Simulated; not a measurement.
# Band structure of 1T-MgCl₂ monolayer

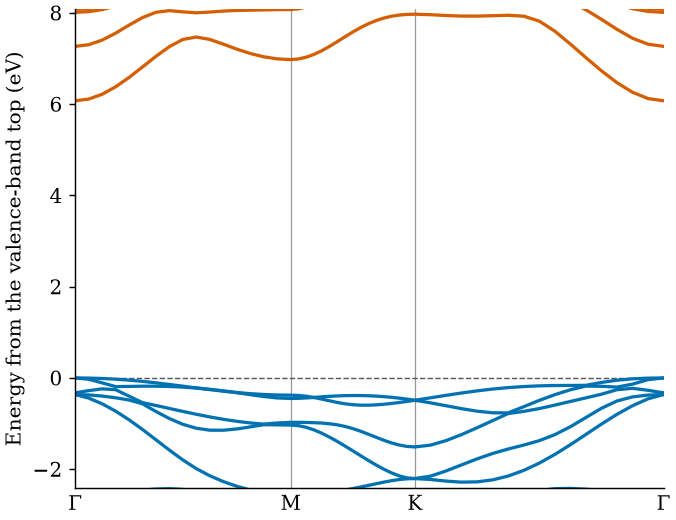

1T-MgCl₂ monolayer, a = 3.624 Å in the plane. These bands were computed with PBE (a plane-wave cutoff of 420 eV and 18 × 18 × 1 k-points). Zero is the top of the valence band.

Both band edges lie at Γ on this path. The smallest gap on the path, 6.08 eV, is a vertical one to within 0.01 eV. PBE as a rule gives too small a gap, so the measured one is probably larger.

| point | highest filled (eV) | lowest empty (eV) | difference (eV) |
| --- | --- | --- | --- |
| Γ | 0.00 | 6.08 | 6.08 |
| M | −0.38 | 6.98 | 7.36 |
| K | −0.49 | 7.97 | 8.46 |

Cost of the run (SCF, bands and DOS, PBE-D3(BJ), MgCl2, 3 atoms, k-mesh 18×18×1, cutoff 420 eV): 10 s of wall time on 2 threads of Arm Neoverse V2, shared host.
